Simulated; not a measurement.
# How many bands does the GW gap of WSeS (2H monolayer (Janus)) need?

Aim: see how the G0W0 gap of WSeS (2H monolayer (Janus)) on PBEsol moves with empty bands and screening cutoff, and what each rung costs.

Method: G0W0 on PBEsol, plane waves, PAW; PAW set soft_1.

## (1) Starting point

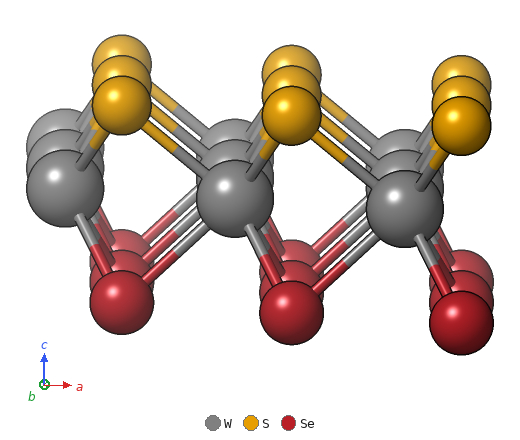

Start, viewed nearly edge on; tungsten grey, sulfur orange, selenium red. 3×3×1 cells are drawn.

The cell holds 3 atoms: 1 W, 1 S and 1 Se. Cell: a = 3.207 Å, b = 3.207 Å, c = 29.700 Å, α = 90.0°, β = 90.0°, γ = 120.0°. Vacuum lies along c.

The structure was relaxed with PBEsol. The runs that relaxed it are not among those shown. Spin-orbit coupling is left out unless a step names it. The Coulomb interaction is cut off across the vacuum.

## (2) 84 empty bands, screening to 27 eV

Now the one-shot GW correction: screening in the RPA, then the self-energy of the levels asked for. This step takes PAW set soft_1 files.

File input.yaml:

```yaml
crystal:
  lattice:
    - [3.2071974962, 0.0, 0.0]
    - [-1.6035987481, 2.7775145067, 0.0]
    - [0.0, 0.0, 29.7]
  atoms:
    - { symbol: W, position: [0.3333333333, 0.6666666667, 0.5029145149] }
    - { symbol: S, position: [0.6666666667, 0.3333333333, 0.5545391362] }
    - { symbol: Se, position: [0.6666666667, 0.3333333333, 0.4454608638] }
  periodic: [true, true, false]
kpoints:
  mp_grid: { grid: [6, 6, 1] }
hamiltonian:
  xc: pbesol
  pseudopotentials: { kind: paw, paw: { folder: soft_1 }, xc_functional: pbe }
scf:
  occupations: { method: fixed }
gw:
  n_empty_bands: 84
  ecut_chi: 27.0
  qp_bands: [v2, c2]
  qp_kpoints: band_edges
  screening: { model: contour_deformation }
```

Command:

```bash
> dft run input.yaml --threads 8 --pin off --max-ram 17510MiB --backend cpu --events-out ev --progress --plain --runs-dir out
```

Numbers of over 12 decimals in the logs are rounded to 6 here.

Log:

```text
Engine: dft, x86_64-unknown-linux-gnu
Pseudopotentials: kind: paw
Pseudopotential: W, paw, valence charge 14, recommended cutoff 420 eV (normal), soft_1/W.paw
Pseudopotential: S, paw, valence charge 6, recommended cutoff 420 eV (normal), soft_1/S.paw
Pseudopotential: Se, paw, valence charge 16, recommended cutoff 420 eV (normal), soft_1/Se.paw
Functional definition: PBEsol
  exchange = pbesol_x
  correlation = pbesol_c
Crystal: 3 atoms, lattice volume = 264.569 Å³
Basis set: ecut = 420 eV, 5259 PW (Γ)
Bands: 22, of which v1, the nominal top of the filled ones, is band 18 counted from 1 (17 counted from 0)
Symmetry: 6 space group operations
Space group: P3m1 (ITA 156), of the structure as read, at distance tolerance 6.4e-5 Å
k-points: 7 of 36 (time reversal used)
Non-local potential: W, projectors of the file, l = 0: 3, l = 1: 2, l = 2: 2, l = 3: 1
Non-local potential: S, projectors of the file, l = 0: 2, l = 1: 2, l = 2: 1
Non-local potential: Se, projectors of the file, l = 0: 2, l = 1: 2, l = 2: 3, l = 3: 1
PAW form: soft (Blöchl's): semilocal exchange-correlation on the pseudo side does not see the compensation charge
PAW frozen core: W, regenerated for the run's functional, and the local potential with it (the file was generated under x = pbe(κ = 0.804, μ = 0.219515), c = pbe(β = 0.066725))
PAW frozen core: S, regenerated for the run's functional, and the local potential with it (the file was generated under x = pbe(κ = 0.804, μ = 0.219515), c = pbe(β = 0.066725))
PAW frozen core: Se, regenerated for the run's functional, and the local potential with it (the file was generated under x = pbe(κ = 0.804, μ = 0.219515), c = pbe(β = 0.066725))
PAW one-centre angular grid: W, 590 points (default); XC on 64 Gauss nodes
PAW one-centre angular grid: S, 110 points (default); XC on 64 Gauss nodes
PAW one-centre angular grid: Se, 590 points (default); XC on 64 Gauss nodes
Initial density: superposition of atomic densities (neutral atoms: chi_scale 0, normalization atom)
Initial wavefunctions: pseudopotential atomic-orbital guess
Functional: x = pbesol(κ = 0.804, μ = 0.123457), c = pbesol(β = 0.046)
SCF iter   1: F=—  HF=-16569.294649 eV  |F-HF|=—  |Δ(HF+E_count)|=         —  Δρ=1.82e-2  dr2=1.51e0  ethr=3.10e-3  ⟨swp⟩=7.1  Hψ=893  notcnv=0  defer=13
preconditioner: auto → Resta (q_TF=auto, 1.957 Å⁻¹)  ε∞=2.2  [insulator: Δε(μ)=1.761 eV  Ē_g=8.848 eV  n_scr=18 (ndim 8)  ℏωp=9.7 eV  f_vac=0.758  ε∞_Penn≈2.2  vacuum switching on, ρ_ref=5.7e-3 e/Å³]
SCF iter   2: F=—  HF=-16569.005881 eV  |F-HF|=—  |Δ(HF+E_count)|=   2.89e-1  Δρ=9.87e-3  dr2=1.11e0  ethr=3.10e-3  ⟨swp⟩=4.4  Hψ=352  notcnv=0  defer=14
SCF iter   3: F=—  HF=-16568.991366 eV  |F-HF|=—  |Δ(HF+E_count)|=   1.45e-2  Δρ=7.09e-3  dr2=1.18e0  ethr=3.09e-3  ⟨swp⟩=4.3  Hψ=249  notcnv=0  defer=12
SCF iter   4: F=—  HF=-16568.877351 eV  |F-HF|=—  |Δ(HF+E_count)|=   1.14e-1  Δρ=2.28e-3  dr2=1.04e-2  ethr=3.09e-3  ⟨swp⟩=3.1  Hψ=251  notcnv=0  defer=11
SCF iter   5: F=—  HF=-16568.888677 eV  |F-HF|=—  |Δ(HF+E_count)|=   1.13e-2  Δρ=1.84e-3  dr2=2.34e-2  ethr=2.89e-5  ⟨swp⟩=5.3  Hψ=431  notcnv=0  defer=14
SCF iter   6: F=—  HF=-16568.885085 eV  |F-HF|=—  |Δ(HF+E_count)|=   3.59e-3  Δρ=6.04e-4  dr2=3.63e-3  ethr=2.89e-5  ⟨swp⟩=4.4  Hψ=302  notcnv=0  defer=14
SCF iter   7: F=—  HF=-16568.884637 eV  |F-HF|=—  |Δ(HF+E_count)|=   4.48e-4  Δρ=1.84e-4  dr2=2.89e-4  ethr=1.01e-5  ⟨swp⟩=4.4  Hψ=342  notcnv=0  defer=14
SCF iter   8: F=—  HF=-16568.884596 eV  |F-HF|=—  |Δ(HF+E_count)|=   4.08e-5  Δρ=7.07e-5  dr2=9.84e-6  ethr=8.02e-7  ⟨swp⟩=3.6  Hψ=305  notcnv=0  defer=13
SCF iter   9: F=—  HF=-16568.884602 eV  |F-HF|=—  |Δ(HF+E_count)|=   5.89e-6  Δρ=1.60e-5  dr2=2.04e-6  ethr=2.73e-8  ⟨swp⟩=3.6  Hψ=337  notcnv=0  defer=11
SCF iter  10: F=—  HF=-16568.884602 eV  |F-HF|=—  |Δ(HF+E_count)|=   2.59e-7  Δρ=8.45e-6  dr2=3.10e-7  ethr=5.68e-9  ⟨swp⟩=4.0  Hψ=333  notcnv=0  defer=11
SCF iter  11: F=-16568.884602 eV  HF=-16568.884602 eV  |F-HF|=1.76e-9  |Δ(HF+E_count)|=  6.55e-11  Δρ=1.46e-6  dr2=8.76e-9  ethr=2.78e-10  ⟨swp⟩=11.6  Hψ=858  notcnv=0
SCF 1 converged in 11 iterations: F = -16568.884602 eV  dr2 = 8.76e-9
  greatest PAW one-centre occupation: 1.000 electrons in one spin orbital (limit 2), on the Se atom at site 2 (counted from 0), in its partial waves of l = 2
NSCF: frozen V_eff on 7 k-points
G₀W₀ screening: q 1/7
[... further progress lines ...]
SCF converged after 11 iterations
Free energy (F): -16568.884602 eV
Harris-Foulkes:  -16568.884602 eV  (|F-HF|=1.76e-9)
Internal energy: -16568.884602 eV  (E = F + TS)
E sigma→0 (E₀):  -16568.884602 eV
Fermi energy:    -5.458432 eV
--- Per-component energies (eV) ---
  E_band       = -1144.081344
  E_kinetic    = 640.165283
  E_local      = -81549.664753  (includes V_loc(G=0)·N_el)
  E_nonlocal   = -340.661412
  E_hartree    = 40437.032036
  E_xc         = -439.316487
  E_vxc        = -405.126261  (∫ρ·V_xc dr)
  E_paw        = -11129.596656  (= ΣΔE_a)
  E_vpaw       = -362.839429  (= ΣTr[D̂ρ^β])
  E_aug_tail   = -0.000210  (compensation charges beyond the density's cutoff)
  E_ewald      = 35811.865338
  E_core_change = 1.292259  (= ΣΔE_core)
  E_smearing   = -0.000000  (= −TS)
  E_closure    = -0.000000  (closes the sum)
  Σ components = -16568.884602   (vs F -16568.884602, Δ=0.00e0)
--- Band table (eV; the first three rows and the last of 7) ---
  k-point 0: bands = [... 14 lower, -7.7577, -6.6825, -6.6825, -5.5976, -2.4180, -2.4180, -2.1468, -2.1468]
  k-point 1: bands = [... 14 lower, -7.9032, -7.1165, -6.8630, -5.8498, -3.2150, -2.6043, -2.6004, -1.7193]
  k-point 2: bands = [... 14 lower, -8.3705, -7.4558, -6.6950, -6.6431, -3.1248, -2.8990, -1.8471, -0.9433]
  k-point 6: bands = [... 14 lower, -9.2659, -8.7804, -7.8083, -5.4584, -3.6286, -2.3676, -1.5446, 0.0045]
--- G₀W₀: contour deformation, 6 samples at zero and on the imaginary axis and 2 off it, 36 q-points, 84 empty bands' worth ---
  eigenvalues of the whole cell's RPA ε∞ on this k-mesh (on a slab, of 1 + 4πα/V) = 1.1735, 4.0477, 4.0477; static W/v taken at q = 0 is 0.457987
  gw.qp_kpoints: band_edges: 7 of 7 stored k-points solved, in 1 pass; an edge of the gap read off the rows below is read off those points alone
    ik  band        ε_KS         Σx   Σc(E_QP)       V_xc       Z   E_QP_lin       E_QP  E_QP is
     0    17     -6.6825   -20.1253     1.9049   -18.6370  0.7470    -6.2698    -6.2659  root
     0    18     -5.5976   -18.0699     1.3468   -17.0423  0.7454    -5.2805    -5.2784  root
     0    19     -2.4180   -13.7723    -3.3967   -18.4033  0.7460    -1.1174    -1.1836  root
     0    20     -2.4180   -13.7723    -3.3967   -18.4033  0.7460    -1.1174    -1.1836  root
     1    17     -6.8630   -18.1809     2.3970   -15.8575  0.7477    -6.7895    -6.7893  root
     1    18     -5.8498   -18.7600     1.5745   -17.5399  0.7423    -5.4982    -5.4955  root
     1    19     -3.2150   -12.8185    -3.0861   -16.9782  0.7542    -2.0983    -2.1414  root
     1    20     -2.6043   -14.1561    -3.1985   -18.5363  0.7406    -1.3580    -1.4227  root
     2    17     -6.6950   -19.2807     2.3060   -17.2328  0.7459    -6.4387    -6.4370  root
     2    18     -6.6431   -18.4791     1.9026   -16.8795  0.7348    -6.3426    -6.3401  root
     2    19     -3.1248   -13.4359    -3.3493   -17.8988  0.7473    -1.9615    -2.0112  root
     2    20     -2.8990   -15.3349    -3.4301   -20.0271  0.7403    -1.5660    -1.6370  root
     3    17     -6.3909   -17.9548     1.9297   -16.2399  0.7450    -6.1773    -6.1761  root
     3    18     -6.3885   -18.6770     2.3096   -16.5657  0.7519    -6.1911    -6.1902  root
     3    19     -2.6617   -16.6323    -3.8496   -21.8233  0.7318    -1.2269    -1.3204  root
     3    20     -2.3758   -14.5020    -3.8704   -19.5504  0.7296    -1.1255    -1.1978  root
     4    17     -6.8660   -18.6303     2.4938   -16.2436  0.7443    -6.7592    -6.7589  root
     4    18     -6.1664   -19.3169     1.8385   -17.8442  0.7406    -5.8037    -5.8006  root
     4    19     -3.6332   -13.0882    -2.9909   -17.1488  0.7552    -2.5246    -2.5635  root
     4    20     -2.7742   -14.4618    -3.5691   -19.2619  0.7420    -1.4740    -1.5432  root
     5    17     -7.4499   -18.9982     2.8663   -16.1790  0.7293    -7.4028    -7.4027  root
     5    18     -5.9760   -18.6549     1.5424   -17.4999  0.7460    -5.5918    -5.5885  root
     5    19     -3.0606   -14.5930    -3.2577   -19.0191  0.7442    -1.8349    -1.8923  root
     5    20     -2.2915   -15.8388    -4.0403   -21.1774  0.7269    -0.8998    -0.9932  root
     6    17     -7.8083   -19.6668     3.0390   -16.7016  0.7158    -7.7347    -7.7345  root
     6    18     -5.4584   -18.6414     1.0687   -18.0485  0.7494    -4.9867    -4.9826  root
     6    19     -3.6286   -15.6056    -3.0494   -19.9345  0.7484    -2.2871    -2.3491  root
     6    20     -2.3676   -12.4122    -3.6471   -17.1885  0.7489    -1.1860    -1.2384  root
```

It took 8.6 s on 8 threads of AMD EPYC 9B14 (Zen 4), shared host; peak memory 1.2 GiB.

Numbers from this step:

```
bands summed                                 : 102
plane waves in the screening matrix          : 103
q-points in the mesh                         : 36
G0W0 gap on the mesh                         : 2.419 eV
k of the valence top                         : 0.3333, 0.3333, 0
k of the conduction bottom                   : 0.1667, 0.1667, 0
starting gap on the mesh                     : 1.825 eV
Z at the valence top                         : 0.7494
Z at the conduction bottom                   : 0.7552
least direct G0W0 gap on the computed points : 2.634 eV
```

The gap on the mesh goes from 1.83 eV to 2.42 eV, a correction of +0.59 eV. Between the two edge states, bare exchange in place of the xc potential would open the gap by 4.65 eV, and correlation takes back 4.06 eV.

## (3) 238 empty bands, screening to 54 eV

Another rung: the empty bands reach about as high as the screening cutoff, so the two stay in balance.

input.yaml: that of step 2 with these lines changed.

```diff
@@ -18,4 +18,4 @@
 gw:
-  n_empty_bands: 84
-  ecut_chi: 27.0
+  n_empty_bands: 238
+  ecut_chi: 54.0
   qp_bands: [v2, c2]
```

Log:

```text
[...]
Crystal: 3 atoms, lattice volume = 264.569 Å³
Basis set: ecut = 420 eV, 5259 PW (Γ)
Bands: 22, of which v1, the nominal top of the filled ones, is band 18 counted from 1 (17 counted from 0)
Symmetry: 6 space group operations
[...]
k-points: 7 of 36 (time reversal used)
[...]
SCF iter   1: F=—  HF=-16569.294649 eV  |F-HF|=—  |Δ(HF+E_count)|=         —  Δρ=1.82e-2  dr2=1.51e0  ethr=3.10e-3  ⟨swp⟩=7.1  Hψ=893  notcnv=0  defer=13
[...]
SCF iter  11: F=-16568.884602 eV  HF=-16568.884602 eV  |F-HF|=1.76e-9  |Δ(HF+E_count)|=  6.55e-11  Δρ=1.46e-6  dr2=8.76e-9  ethr=2.78e-10  ⟨swp⟩=11.6  Hψ=858  notcnv=0
SCF 1 converged in 11 iterations: F = -16568.884602 eV  dr2 = 8.76e-9
[...]
NSCF: frozen V_eff on 7 k-points
G₀W₀ screening: q 1/7
[... further progress lines ...]
SCF converged after 11 iterations
Free energy (F): -16568.884602 eV
[...]
Internal energy: -16568.884602 eV  (E = F + TS)
E sigma→0 (E₀):  -16568.884602 eV
Fermi energy:    -5.458432 eV
[...]
--- Band table (eV; the first three rows and the last of 7) ---
  k-point 0: bands = [... 14 lower, -7.7577, -6.6825, -6.6825, -5.5976, -2.4180, -2.4180, -2.1468, -2.1468]
  k-point 1: bands = [... 14 lower, -7.9032, -7.1165, -6.8630, -5.8498, -3.2150, -2.6043, -2.6004, -1.7193]
  k-point 2: bands = [... 14 lower, -8.3705, -7.4558, -6.6950, -6.6431, -3.1248, -2.8990, -1.8471, -0.9433]
  k-point 6: bands = [... 14 lower, -9.2659, -8.7804, -7.8083, -5.4584, -3.6286, -2.3676, -1.5446, 0.0045]
[...]
0    17     -6.6825   -20.1253     1.5303   -18.6370  0.7380    -6.6406    -6.6406  root
     0    18     -5.5976   -18.0699     0.9992   -17.0423  0.7375    -5.6260    -5.6260  root
     0    19     -2.4180   -13.7723    -3.7666   -18.4033  0.7353    -1.5276    -1.5535  root
     0    20     -2.4180   -13.7723    -3.7666   -18.4033  0.7353    -1.5276    -1.5535  root
     1    17     -6.8630   -18.1809     2.0972   -15.8575  0.7396    -7.0906    -7.0892  root
     1    18     -5.8498   -18.7600     1.2168   -17.5399  0.7336    -5.8531    -5.8531  root
     1    19     -3.2150   -12.8185    -3.4176   -16.9782  0.7457    -2.4559    -2.4730  root
     1    20     -2.6043   -14.1561    -3.5714   -18.5363  0.7302    -1.7707    -1.7956  root
[...]
6    17     -7.8083   -19.6668     2.7573   -16.7016  0.7072    -8.0177    -8.0161  root
     6    18     -5.4584   -18.6414     0.6639   -18.0485  0.7400    -5.3875    -5.3874  root
     6    19     -3.6286   -15.6056    -3.4601   -19.9345  0.7388    -2.7377    -2.7598  root
     6    20     -2.3676   -12.4122    -3.9741   -17.1885  0.7412    -1.5432    -1.5654  root
```

Run time: 27 s. Hardware: 8 threads; peak memory 3 GiB; 2.9 min of CPU time.

This step gave:

| Item | Value |
| --- | --- |
| bands summed | 256 |
| plane waves in the screening matrix | 209 |
| q-points in the mesh | 36 |
| G0W0 gap on the mesh | 2.488 eV |
| k of the valence top | 0.3333, 0.3333, 0 |
| k of the conduction bottom | 0.1667, 0.1667, 0 |
| starting gap on the mesh | 1.825 eV |
| Z at the valence top | 0.7400 |
| Z at the conduction bottom | 0.7469 |
| least direct G0W0 gap on the computed points | 2.628 eV |

Against the run with 6×6×1 mesh, 84 empty bands, screening to 27 eV, PAW set soft_1 files, the gap moves by +0.07 eV.

## (4) 512 empty bands, screening to 90 eV

input.yaml: that of step 3 with these lines changed.

```diff
@@ -17,5 +17,6 @@
   occupations: { method: fixed }
+  convergence: { dr2_threshold: 1.0e-10 }
 gw:
-  n_empty_bands: 238
-  ecut_chi: 54.0
+  n_empty_bands: 512
+  ecut_chi: 90.0
   qp_bands: [v2, c2]
```

Log:

```text
[...]
Crystal: 3 atoms, lattice volume = 264.569 Å³
Basis set: ecut = 420 eV, 5259 PW (Γ)
Bands: 22, of which v1, the nominal top of the filled ones, is band 18 counted from 1 (17 counted from 0)
Symmetry: 6 space group operations
[...]
k-points: 7 of 36 (time reversal used)
[...]
1    20     -2.6040   -14.1561    -3.8279   -18.5363  0.7253    -2.0416    -2.0517  root
[...]
6    17     -7.8081   -19.6668     2.5110   -16.7016  0.7031    -8.2698    -8.2622  root
     6    18     -5.4582   -18.6414     0.4255   -18.0485  0.7361    -5.6261    -5.6255  root
     6    19     -3.6283   -15.6056    -3.7056   -19.9345  0.7335    -2.9948    -3.0051  root
     6    20     -2.3674   -12.4122    -4.1657   -17.1885  0.7378    -1.7449    -1.7568  root
[key lines of the parts left out:]
SCF converged after 14 iterations
Free energy (F): -16568.884602 eV
Fermi energy:    -5.458171 eV
```

Elapsed: 1.9 min, on 8 threads; peak memory 7.5 GiB.

Numbers from this step:

- bands summed: 530
- plane waves in the screening matrix: 555
- G0W0 gap on the mesh: 2.515 eV
- k of the valence top: 0.3333, 0.3333, 0
- k of the conduction bottom: 0.1667, 0.1667, 0
- starting gap on the mesh: 1.825 eV
- least direct G0W0 gap on the computed points: 2.620 eV

Against the run with 6×6×1 mesh, 238 empty bands, screening to 54 eV, PAW set soft_1 files, the gap moves by +0.03 eV.

## (5) 942 empty bands, screening to 135 eV

input.yaml: that of step 4 with these lines changed.

```diff
@@ -17,6 +17,5 @@
   occupations: { method: fixed }
-  convergence: { dr2_threshold: 1.0e-10 }
 gw:
-  n_empty_bands: 512
-  ecut_chi: 90.0
+  n_empty_bands: 942
+  ecut_chi: 135.0
   qp_bands: [v2, c2]
```

Log:

```text
[...]
Crystal: 3 atoms, lattice volume = 264.569 Å³
Basis set: ecut = 420 eV, 5259 PW (Γ)
Bands: 22, of which v1, the nominal top of the filled ones, is band 18 counted from 1 (17 counted from 0)
Symmetry: 6 space group operations
[...]
k-points: 7 of 36 (time reversal used)
[...]
1    20     -2.6043   -14.1561    -3.9946   -18.5363  0.7235    -2.2141    -2.2187  root
[...]
6    17     -7.8083   -19.6668     2.3439   -16.7016  0.7026    -8.4448    -8.4295  root
     6    18     -5.4584   -18.6414     0.2722   -18.0485  0.7345    -5.7812    -5.7791  root
     6    19     -3.6286   -15.6056    -3.8549   -19.9345  0.7310    -3.1489    -3.1546  root
     6    20     -2.3676   -12.4122    -4.2912   -17.1885  0.7369    -1.8753    -1.8825  root
[key lines of the parts left out:]
SCF converged after 11 iterations
Free energy (F): -16568.884602 eV
Fermi energy:    -5.458432 eV
```

Run time: 8.1 min. Hardware: 8 threads; peak memory 15 GiB; 60 min of CPU time.

This step gave:

```
bands summed                                 : 960
plane waves in the screening matrix          : 855
G0W0 gap on the mesh                         : 2.534 eV
k of the valence top                         : 0.3333, 0.3333, 0
k of the conduction bottom                   : 0.1667, 0.1667, 0
starting gap on the mesh                     : 1.825 eV
least direct G0W0 gap on the computed points : 2.624 eV
```

Against the run with 6×6×1 mesh, 512 empty bands, screening to 90 eV, PAW set soft_1 files, the gap moves by +0.019 eV.

## (6) Changing the k mesh: 3×3×1 mesh, 238 empty bands, screening to 54 eV, PAW set soft_1 files

Only the mesh changes. It samples the long-range screening, which converges on its own terms. Bands and cutoff differ from the step before, so it is read against an earlier run that matches them.

input.yaml: that of step 5 with these lines changed.

```diff
@@ -11,3 +11,3 @@
 kpoints:
-  mp_grid: { grid: [6, 6, 1] }
+  mp_grid: { grid: [3, 3, 1] }
 hamiltonian:
@@ -18,4 +18,4 @@
 gw:
-  n_empty_bands: 942
-  ecut_chi: 135.0
+  n_empty_bands: 238
+  ecut_chi: 54.0
   qp_bands: [v2, c2]
```

Log:

```text
[...]
Crystal: 3 atoms, lattice volume = 264.569 Å³
Basis set: ecut = 420 eV, 5259 PW (Γ)
Bands: 22, of which v1, the nominal top of the filled ones, is band 18 counted from 1 (17 counted from 0)
Symmetry: 6 space group operations
[...]
k-points: 3 of 9 (time reversal used)
[...]
1    19     -3.1075   -13.3195    -3.9016   -17.8237  0.7172    -2.4876    -2.5050  root
     1    20     -2.8312   -15.2583    -4.0547   -20.0598  0.7078    -2.0552    -2.0844  root
     2    17     -7.8232   -19.5445     2.8182   -16.6777  0.6930    -7.8718    -7.8717  root
     2    18     -5.3903   -19.0492     1.1949   -18.0076  0.7144    -5.2377    -5.2369  root
     2    19     -3.5821   -14.9069    -4.2331   -19.9148  0.7095    -2.7764    -2.8072  root
     2    20     -2.3604   -12.4847    -4.0805   -17.1760  0.7203    -1.7316    -1.7496  root
[key lines of the parts left out:]
SCF converged after 11 iterations
Free energy (F): -16568.870487 eV
Fermi energy:    -5.390295 eV
```

The job ended after 7.3 s (8 threads; peak memory 1.5 GiB).

Numbers from this step:

```yaml
bands_summed: 256
plane_waves_in_the_screening_matrix: 209
g0w0_gap_on_the_mesh: 2.430 eV
k_of_the_valence_top: 0.3333, 0.3333, 0
k_of_the_conduction_bottom: 0.3333, 0.3333, 0
starting_gap_on_the_mesh: 1.808 eV
least_direct_g0w0_gap_on_the_computed_points: 2.430 eV
```

Against the run with 6×6×1 mesh, 238 empty bands, screening to 54 eV, PAW set soft_1 files, the gap moves by −0.06 eV. A band edge is found at another k point on this mesh.

(Continued in part 2 of 2.)

[Paths, hosts, dates, memory and timing lines, banners, echoed tables and standing remarks are left out of the program output.]

[Logs are printed without paths, hosts, clocks, repeated set-up lines and the standing remarks that a program may print on its own settings, such as how far it seeks lower states.]

[Runs of the session that timed out or met a known fault of the program may be left out.]

[Cells called generated may have been cut or substituted from an entry of the Crystallography Open Database or the Materials Project.]

[Hosts, paths, dates, database ids (printed as entryN), source tags and the programs' standing remarks are cut or masked in the printed files.]
